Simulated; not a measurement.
# Work function of Al(111) under Rb

PBE-D3(BJ) in the unnamed code; the work function is that of the covered face.

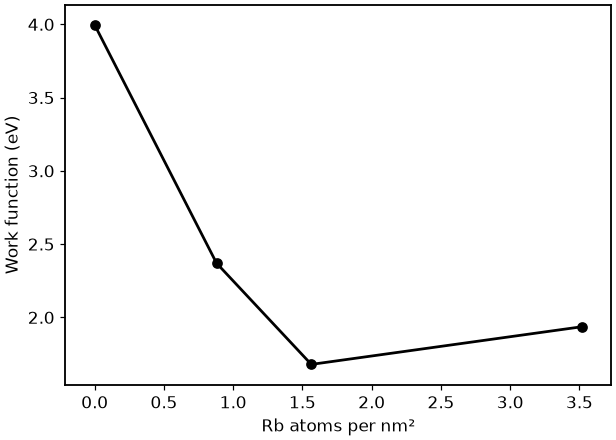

The clean face has 4.00 eV. With Rb the work function falls to 1.68 eV at 1.6 per nm², and then rises again to 1.94 eV. The change per atom is largest for the thinnest layers; as the atoms come closer their dipoles weaken each other. Rb was placed in hcp hollows in every run. Whether layers this dense form on the real surface, or with other sites, isn't tested.

Values given without a source come from calculations.

Wall times in the study that this comes from, which may hold more runs than are used here (unnamed code, PBE-D3(BJ), cutoff 420 eV), all on 4 threads of Intel Xeon 6975P-C (Granite Rapids), shared host:

| run | formula | atoms | k-mesh | wall time |
| --- | --- | --- | --- | --- |
| relaxation of atoms | Al | 4 | 12×12×1 | 1.9 s |
| relaxation of atoms | RbAl64 | 65 | 3×3×1 | 3.4 min |
| relaxation of atoms | RbAl36 | 37 | 4×4×1 | 88 s |
| relaxation of atoms and DOS | RbAl16 | 17 | 6×6×1 | 38 s |
